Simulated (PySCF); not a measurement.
Geometry relaxation, with input and output: SiH$_{4}$O

The run: geometry relaxation of SiH$_{4}$O. Method and program: PBE0-D3(BJ)/def2-SVP geometry optimisation, gas phase (PySCF 2.14.0).

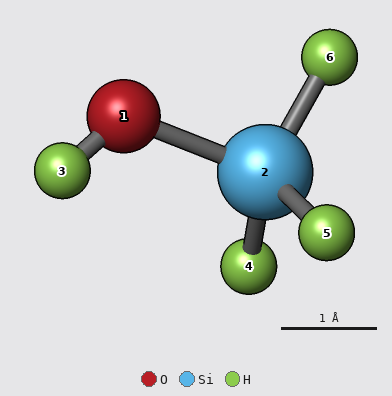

The structure as given in the input (ball-and-stick view, seen at a tilt; atoms are numbered from 1 in the order of the input). Bond lengths as drawn: H–O 0.93 Å, H–Si 1.45 to 1.47 Å and O–Si 1.65 Å.

### Input file
```
{"job": {"xc": "PBE0", "basis": "def2-SVP", "d3": "d3bj", "grid": 1, "shake": 0.01, "kind": "geom"}, "charge": 0, "multiplicity": 1}
O      1.128980    -0.202560     0.486270
Si    -0.429690     0.045030    -0.010770
H      1.820620    -0.198670    -0.135810
H     -0.793120    -1.014610    -0.931550
H     -0.556390     1.330560    -0.704380
H     -1.146240     0.010240     1.251580
```

The first line tells a small driver script what to run in PySCF; the rest is the geometry in Å.

Run on 1 CPU thread, shared host.

Launch command:
```bash
OMP_NUM_THREADS=1 python <driver script> task.json out
```

### Log
```
step   0  E = -366.78150643  max force = 0.026210
step   1  E = -366.78555688  max force = 0.007690
step   2  E = -366.78571640  max force = 0.001707
step   3  E = -366.78572383  max force = 0.000261
optimisation converged
```

### Trajectory as extended XYZ (Å, eV, eV/Å), 4 frames, from step=0 to step=3
```
6
Properties=species:S:1:pos:R:3:forces:R:3 step=0 energy=-9980.63316
O     1.1290   -0.2026    0.4863   -0.7687   0.0022   1.3478
Si   -0.4297    0.0450   -0.0108    0.9577   0.0614   0.2554
H     1.8206   -0.1987   -0.1358    1.2908   0.0048  -1.2281
H    -0.7931   -1.0146   -0.9315   -0.5460  -0.6234  -0.5560
H    -0.5564    1.3306   -0.7044   -0.2478   0.5380  -0.2461
H    -1.1462    0.0102    1.2516   -0.6860   0.0170   0.4269
6
Properties=species:S:1:pos:R:3:forces:R:3 step=1 energy=-9980.74338
O     1.3726   -0.0795    0.5172    0.3954  -0.0100  -0.2804
Si   -0.1998    0.1298    0.0174   -0.1808   0.0260  -0.0788
H     2.0604   -0.0559   -0.1674   -0.3797  -0.0110   0.3485
H    -0.6467   -0.9515   -0.9211    0.0431   0.0286   0.0110
H    -0.3978    1.4444   -0.6742    0.0253  -0.0163  -0.0138
H    -1.0662    0.0961    1.2292    0.0967  -0.0173   0.0134
6
Properties=species:S:1:pos:R:3:forces:R:3 step=2 energy=-9980.74772
O     1.3673   -0.0806    0.5194    0.0878  -0.0042  -0.0292
Si   -0.2035    0.1320    0.0125   -0.0769   0.0101  -0.0056
H     2.0488   -0.0579   -0.1596   -0.0436  -0.0042   0.0471
H    -0.6430   -0.9496   -0.9257    0.0095   0.0104  -0.0094
H    -0.3962    1.4460   -0.6802    0.0084  -0.0085  -0.0102
H    -1.0507    0.0935    1.2347    0.0147  -0.0036   0.0074
6
Properties=species:S:1:pos:R:3:forces:R:3 step=3 energy=-9980.74792
O     1.3664   -0.0813    0.5202   -0.0020  -0.0001   0.0134
Si   -0.2053    0.1326    0.0124   -0.0103   0.0008   0.0034
H     2.0474   -0.0595   -0.1574    0.0094  -0.0021  -0.0086
H    -0.6423   -0.9471   -0.9285   -0.0004   0.0029  -0.0051
H    -0.3949    1.4457   -0.6825    0.0008  -0.0007  -0.0030
H    -1.0488    0.0931    1.2369    0.0025  -0.0008  -0.0001
```

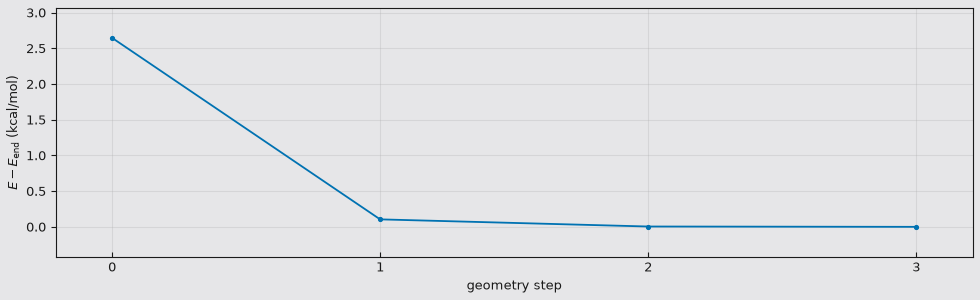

Progress of the relaxation, step by step (steps are counted from 0).

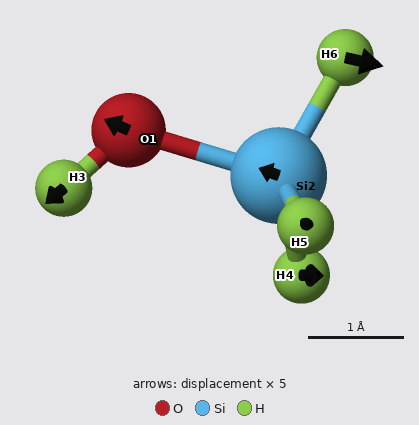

The starting structure with the displacements as black arrows, magnified 5 times (ball-and-stick view, seen at a tilt). The two geometries are laid on each other by the best rigid fit. The largest move after the best rigid fit is that of H6, 0.083 Å. Largest moves by element: H 0.083 Å, O 0.058 Å, Si 0.046 Å. Among the contacts that change: Si2–H4 1.450 → 1.497 Å, Si2–H6 1.452 → 1.487 Å, Si2–H5 1.466 → 1.498 Å, O1–H3 0.930 → 0.961 Å. Among the angles that change: H4–Si2–H6 114.3° → 109.4°, O1–Si2–H6 101.5° → 106.3°, O1–Si2–H4 108.5° → 112.0°. The energy falls by 2.65 kcal/mol in 3 geometry steps. The largest force component goes from 1.3 to 0.013 eV/Å. (Atoms are counted from 1 in the order of the input.)

### Key numbers

```csv
quantity,value
outcome,converged
total energy,−366.785724 hartree
dipole moment,1.40 D
point group,Cs
wall time,3 s
peak memory,0.26 GiB
```

Hardware: one thread of Arm Neoverse V1. The machine was shared with other jobs.
